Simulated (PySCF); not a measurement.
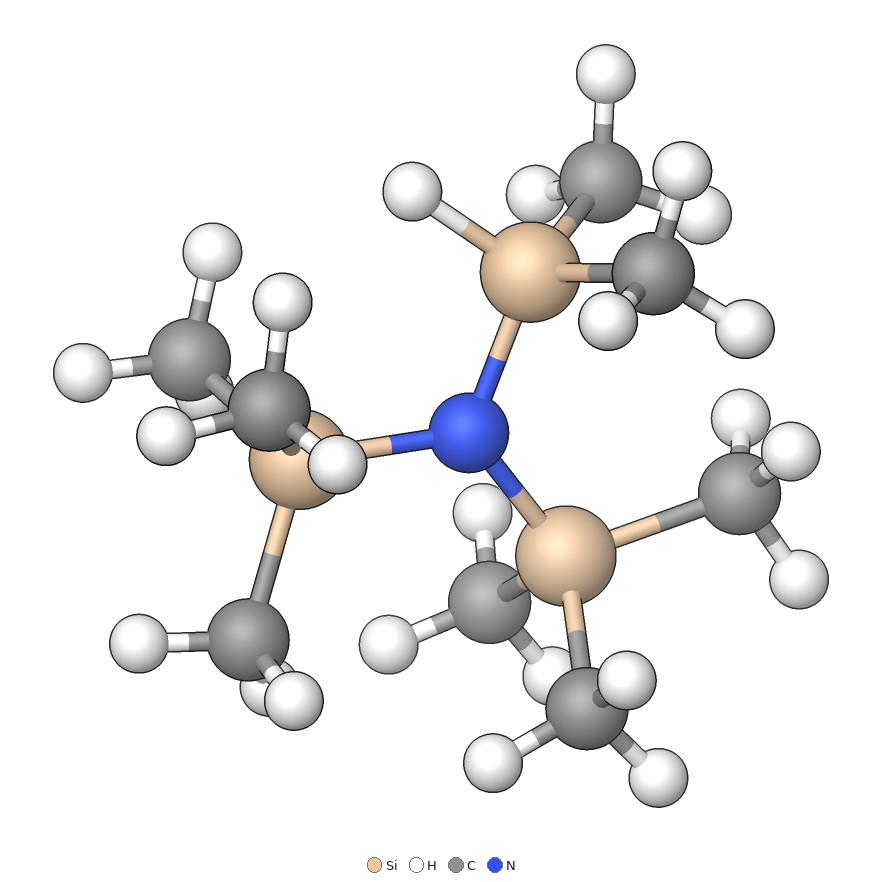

The computed structure is the end point of a PBE0-D3(BJ)/def2-SVP optimisation. No frequency run is at hand to confirm it as a minimum.

Draw it as a skeletal formula.

SMILES: C[SiH](C)N([Si](C)(C)C)[Si](C)(C)C

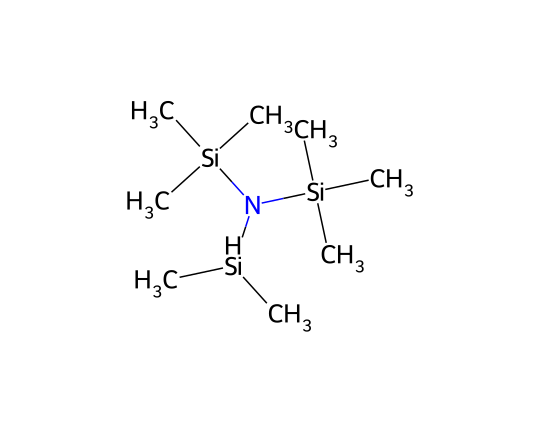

Cost: the PBE0-D3(BJ)/def2-SVP geometry optimisation behind this (37 atoms in its input) took 8.5 min of wall time on 2 threads of Intel Xeon 6975P-C, with a peak memory of 2.9 GiB. The host was shared with other jobs, which can slow a run.
